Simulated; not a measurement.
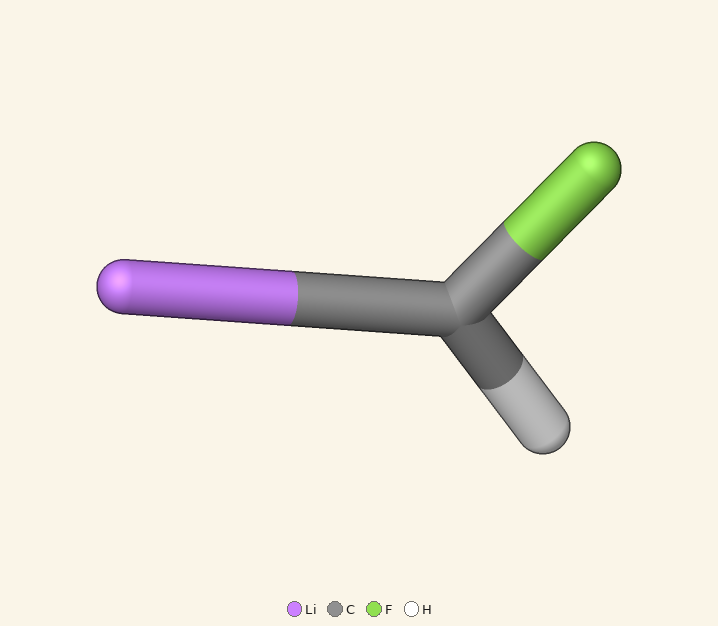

Charge +1, singlet. The computed structure is the end point of a PBE0-D4/def2-TZVP optimisation. No frequency run is at hand to confirm it as a minimum. Properties computed with RKS PBE0-D4/def2-TZVPP.

What does the calculation give?

The species is CHFLi⁺ (`[Li][CH+]F`).
- HOMO energy (Kohn–Sham orbital): −13.90 eV
- LUMO energy (Kohn–Sham orbital): −8.66 eV
- HOMO–LUMO gap: 5.24 eV

The PBE0-D4/def2-TZVPP run behind this (4 atoms in its input) took 0.7 s of wall time on 2 threads of Arm Neoverse V1. The host was shared, so the time is rough. The program was a development build.
